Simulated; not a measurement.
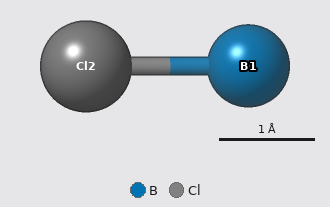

The input geometry (ball-and-stick view, seen on its broad side; atoms are numbered from 1 in the order of the input).

# Frequency calculation, with input and output: BCl

The run: frequency calculation of BCl, SMILES [B]Cl. Method and program: MP2/6-31G*, RHF.

The geometry was optimised with MP2/6-31G*. Figures and captions count atoms from 1; the log counts them from 0 in places.

## Input
```yaml
crystal:
  periodic: [false, false, false]
  atoms:
    - symbol: B
      position_ang: [0.000000, -0.000000, -0.069232]
    - symbol: Cl
      position_ang: [-0.000000, 0.000000, 1.647762]
basis:
  gaussian:
    orbitals: "6-31G*"
correlation:
  method: mp2
phonons:
  temperatures:
    t_min: 298.15
    t_max: 298.15
    t_step: 1
```

Run on 1 thread of Arm Neoverse V2, 24 GiB of memory available, shared host.

Run as:
```bash
dft run input.yaml --threads 1 --pin off --max-ram 3480MiB --events-out events.jsonl --progress --plain --runs-dir runs
```

## The program's output
```
Functional definition: HF
  name "HF"
  exchange = exact_x
  correlation = 0
these checks for a lower state are left out or cut short: cluster_reference
349 factors; integrals over basis functions are off by at most 2.4e-4 eV
mean field evaluation 1: about -13172.6794 eV, gradient 1.1e1 eV
mean field evaluation 2: about -13172.6811 eV, gradient 1.1e1 eV
mean field evaluation 4: about -13173.2083 eV, gradient 1.4e0 eV
mean field evaluation 8: about -13173.2239 eV, gradient 7.8e-4 eV
mean field -13173.22388457 eV, -484.1070486263 hartree, gradient 1.3e-6 eV, S^2 0.000000; 0 other end points of the search recorded, 0 dependent functions left out; unrestricted orbitals would lower it
6 core orbitals not correlated: weight in the atoms' cores, before any rotation towards them, 1.000 or more for the frozen orbitals, at most 0.000 for the correlated occupied ones
reference -13173.22388457 eV, -484.1070486263 hartree; 5, 5 occupied and 23, 23 virtual orbitals, 349 factors
second order -5.18116028 eV of doubles, -0.00000000 eV of singles
the calculation of the forces begins
these checks for a lower state are left out or cut short: starts, cluster_reference, orbital_swaps, neighbouring_geometries, increment
349 factors; integrals over basis functions are off by at most 2.4e-4 eV
mean field evaluation 16: about -13173.2239 eV, gradient 2.9e-5 eV
mean field -13173.22388522 eV, -484.1070486499 hartree, gradient 6.6e-7 eV, S^2 0.000000; 0 other end points of the search recorded, 0 dependent functions left out; unrestricted orbitals would lower it
[... from here on the field's lines of each further geometry are left out, up to the last ...]
6 core orbitals not correlated: weight in the atoms' cores, before any rotation towards them, 1.000 or more for the frozen orbitals, at most 0.000 for the correlated occupied ones
reference -13173.22469127 eV, -484.1070782718 hartree; 5, 5 occupied and 23, 23 virtual orbitals, 349 factors
second order -5.18027998 eV of doubles, -0.00000000 eV of singles
the calculation of the forces begins
these checks for a lower state are left out or cut short: starts, cluster_reference, orbital_swaps, neighbouring_geometries, increment
349 factors; integrals over basis functions are off by at most 2.5e-4 eV
mean field -13173.22292709 eV, -484.1070134394 hartree, gradient 1.4e-6 eV, S^2 0.000000; 0 other end points of the search recorded, 0 dependent functions left out; unrestricted orbitals would lower it
6 core orbitals not correlated: weight in the atoms' cores, before any rotation towards them, 1.000 or more for the frozen orbitals, at most 0.000 for the correlated occupied ones
reference -13173.22292709 eV, -484.1070134394 hartree; 5, 5 occupied and 23, 23 virtual orbitals, 349 factors
second order -5.18204333 eV of doubles, -0.00000000 eV of singles
the calculation of the forces begins
Total energy: -13178.40504485 eV, -484.2974527546 hartree
Atom 0 at     0.000000     0.000000    -0.069232 Å, force    -0.000000     0.000000    -0.000029 eV/Å
Atom 1 at     0.000000     0.000000     1.647762 Å, force     0.000000     0.000000     0.000029 eV/Å
Dipole moment:    -0.000000    -0.000000     0.246846 e Å
Vibrations: 881.80 cm⁻¹, zero-point energy 0.054664 eV
Checks for a lower state left out: cluster_reference
```

## Summary

- outcome: converged
- total energy: −484.297453 hartree
- SCF energy: −484.107049 hartree
- MP2 energy: −484.297453 hartree
- correlation energy: −0.190404 hartree
- basis functions: 34
- largest force: 0.000 eV/Å
- SCF solution under orbital rotations: stable within restricted orbitals
- zero-point energy: 0.002009 hartree
- wavenumbers, lowest and highest: 882 cm⁻¹
- wall time: 2.8 s
- peak memory: 0.081 GiB
